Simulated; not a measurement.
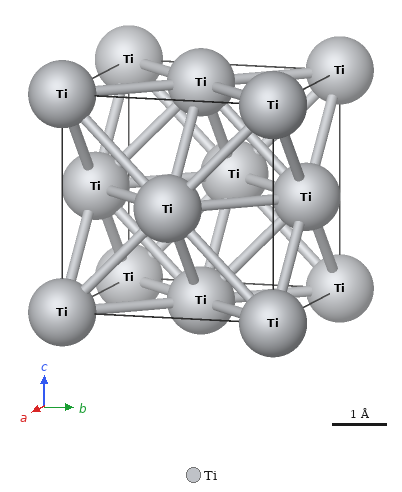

Fig. 1: The structure as given in the input (ball-and-stick view of the cell 4 times as large as that of the calculation, set on its symmetry axes, seen slightly off an axis). Near neighbours in the crystal (not all of them lie inside the picture): Ti has 12 Ti at 2.92 Å.

# Run report: Ti, single-point calculation

- system: Ti (Fm-3m, 1 atom in the cell)
- method: DFT, PBE, PAW with the program's default frozen-core files, scalar-relativistic, no spin polarisation

It belongs to a series of runs on one base structure; here: volume scaled by 1.009, to set the pressure.

### Input file
```yaml
crystal:
  lattice:
    - [0.0, 2.0623568063, 2.0623568063]
    - [2.0623568063, 0.0, 2.0623568063]
    - [2.0623568063, 2.0623568063, 0.0]
  atoms:
    - { symbol: Ti, position: [0.0, 0.0, 0.0] }
kpoints:
  mp_grid: { grid: [16, 16, 16] }
scf:
  occupations: { method: fermi_dirac, width: 0.05 }
hamiltonian:
  xc: pbe
  pseudopotentials: { kind: paw }
output:
  forces: true
  stress: true
  eigenvalues: true
```

Machine: 1 thread of Intel Xeon (Granite Rapids), 32 GiB of memory available, shared host.

Launch command:
```bash
dft run input.yaml --threads 1 --pin off --max-ram 3584MiB --backend cpu --events-out ev --progress --plain --runs-dir out
```

### The program's output
```
Engine: dft, x86_64-unknown-linux-gnu
Pseudopotentials: kind: paw
Pseudopotential: Ti, paw, valence charge 12, recommended cutoff 420 eV (normal), Ti.paw
Functional definition: PBE
  parameter kappa = 0.804
  parameter beta = 0.06672455060314922
  exchange = pbe_x(kappa = kappa, mu = beta*pi^2/3)
  correlation = pbe_c(beta = beta)
Crystal: 1 atoms, lattice volume = 17.544 Å³
Basis set: ecut = 420 eV, 331 PW (Γ), exchange–correlation on 40×40×40 points (8 copies of the dense FFT grid, shifted against one another)
Bands: 10, of which v1, the nominal top of the filled ones, is band 6 counted from 1 (5 counted from 0)
Symmetry: 48 space group operations
Space group: Fm-3m (ITA 225), of the structure as read, at distance tolerance 2.6e-5 Å
k-points: 145 of 4096
Non-local potential: Ti, projectors of the file, l = 0: 3, l = 1: 2, l = 2: 3, l = 3: 1
PAW form: soft (Blöchl's): semilocal exchange-correlation on the pseudo side does not see the compensation charge
PAW one-centre angular grid: Ti, 590 points (default); XC on 64 Gauss nodes
Initial density: superposition of atomic densities (neutral atoms: chi_scale 0, normalization atom), corrected by the library's trained network
Initial wavefunctions: pseudopotential atomic-orbital guess
Functional: x = pbe(κ = 0.804, μ = 0.2195149727645171), c = pbe(β = 0.06672455060314922)
SCF iter   1: F=—  HF=-2499.614996 eV  |F-HF|=—  |Δ(HF+E_count)|=         —  Δρ=2.23e-3  dr2=3.48e-4  ethr=1.77e-3  ⟨swp⟩=4.4  Hψ=7577  notcnv=0
preconditioner: auto → none  [metal: Δε(μ)=0.027 eV  Ē_g=4.082 eV  σ=0.050 eV  W_gap=0.13  n_scr=0 (ndim 8)  ℏωp=17.7 eV  f_vac=0.000  D(μ)=1.83/eV (n_scr^D=26)]
SCF iter   2: F=—  HF=-2499.614972 eV  |F-HF|=—  |Δ(HF+E_count)|=   2.45e-5  Δρ=1.06e-3  dr2=4.53e-5  ethr=2.90e-6  ⟨swp⟩=2.1  Hψ=3028  notcnv=0
SCF iter   3: F=—  HF=-2499.615066 eV  |F-HF|=—  |Δ(HF+E_count)|=   9.40e-5  Δρ=3.94e-4  dr2=1.13e-5  ethr=3.78e-7  ⟨swp⟩=2.9  Hψ=2264  notcnv=0
SCF iter   4: F=—  HF=-2499.615077 eV  |F-HF|=—  |Δ(HF+E_count)|=   1.07e-5  Δρ=4.18e-5  dr2=2.61e-7  ethr=9.41e-8  ⟨swp⟩=3.0  Hψ=2332  notcnv=0
iter 5 did not close the SCF: its close was put off for the readings that it lacked (scf_convergence_deferred on its scf_iter line)
SCF iter   5: F=-2499.615076 eV  HF=-2499.615076 eV  |F-HF|=1.46e-8  |Δ(HF+E_count)|=   3.11e-8  Δρ=1.03e-5  dr2=1.85e-8  ethr=2.17e-9  ⟨swp⟩=2.9  Hψ=2439  notcnv=0
SCF iter   6: F=-2499.615076 eV  HF=-2499.615076 eV  |F-HF|=2.40e-9  |Δ(HF+E_count)|=   3.99e-9  Δρ=4.07e-6  dr2=3.10e-9  ethr=1.54e-10  ⟨swp⟩=2.0  Hψ=4394  notcnv=0
SCF 1 converged in 6 iterations: F = -2499.615076 eV  dr2 = 3.10e-9
  greatest PAW one-centre occupation: 0.999 electrons in one spin orbital (limit 2), on the Ti atom at site 0 (counted from 0), in its partial waves of l = 0
```

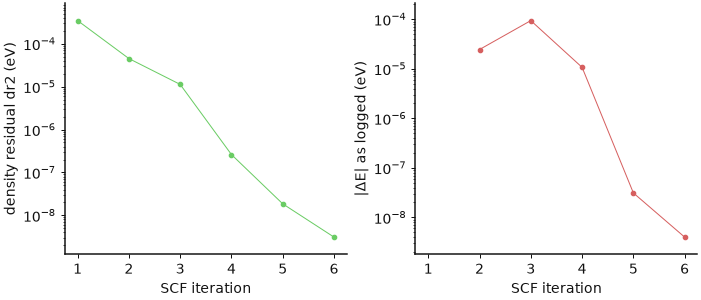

Fig. 2: Convergence of the self-consistent field: density residual dr2 and size of the energy change against the SCF iteration. The residual falls at every step.

```
SCF converged after 6 iterations
Free energy (F): -2499.615076 eV
Harris-Foulkes:  -2499.615076 eV  (|F-HF|=2.40e-9)
Internal energy: -2499.600147 eV  (E = F + TS)
E sigma→0 (E₀):  -2499.607612 eV
Entropy (-TS):   -0.014929 eV (-14.929 meV/atom)
Fermi energy:    13.100931 eV
--- Per-component energies (eV) ---
  E_band       = -159.172681
  E_kinetic    = 272.230581
  E_local      = -818.286188  (includes V_loc(G=0)·N_el)
  E_nonlocal   = 8.112756
  E_hartree    = 335.713622
  E_xc         = -97.359023
  E_vxc        = -121.791725  (∫ρ·V_xc dr)
  E_paw        = -1047.576122  (= ΣΔE_a)
  E_vpaw       = -170.867452  (= ΣTr[D̂ρ^β])
  E_aug_tail   = 0.000108  (compensation charges beyond the density's cutoff)
  E_ewald      = -1152.435881
  E_smearing   = -0.014929  (= −TS)
  E_closure    = -0.000000  (closes the sum)
  Σ components = -2499.615076   (vs F -2499.615076, Δ=0.00e0)
--- Forces (eV/Å), atoms counted from 1 ---
  atom   1  Ti    -0.00000000    -0.00000000     0.00000000
  max |Σ_I F_I| component: 7.81e-32 eV/Å
--- Stress (GPa, compression-positive) ---
       -0.912071       0.000000      -0.000000
       -0.000000      -0.912071       0.000000
        0.000000       0.000000      -0.912071
  P = ⅓ Tr σ = -0.9121 GPa (-9.121 kbar)
--- Band table (eV; the first three rows and the last of 145) ---
  k-point 0: bands = ["-43.5793", "-19.4645", "-19.4645", "-19.4645", "7.0568", "13.9766", "13.9766", "13.9766", "15.5910", "15.5910"]
  k-point 1: bands = ["-43.5749", "-19.4901", "-19.4677", "-19.4677", "7.1819", "13.8993", "14.0219", "14.0219", "15.5618", "15.5618"]
  k-point 2: bands = ["-43.5622", "-19.5627", "-19.4769", "-19.4769", "7.5468", "13.6932", "14.1343", "14.1343", "15.5028", "15.5028"]
  k-point 144: bands = ["-43.4225", "-19.8837", "-19.8837", "-19.7023", "11.6068", "12.7255", "12.7255", "15.2206", "16.9178", "21.3862"]
```

### Summary

| quantity | value |
| --- | --- |
| outcome | converged |
| space group (tolerance 0.01 Å) | Fm-3m (225) |
| electrons treated | 12 |
| free energy | −2499.6151 eV |
| Fermi energy | 13.101 eV |
| pressure | −0.91 GPa |
| largest force (length of the vector) | under 0.001 eV/Å |
| wall time | 0.74 s |
| peak memory | 0.34 GiB |
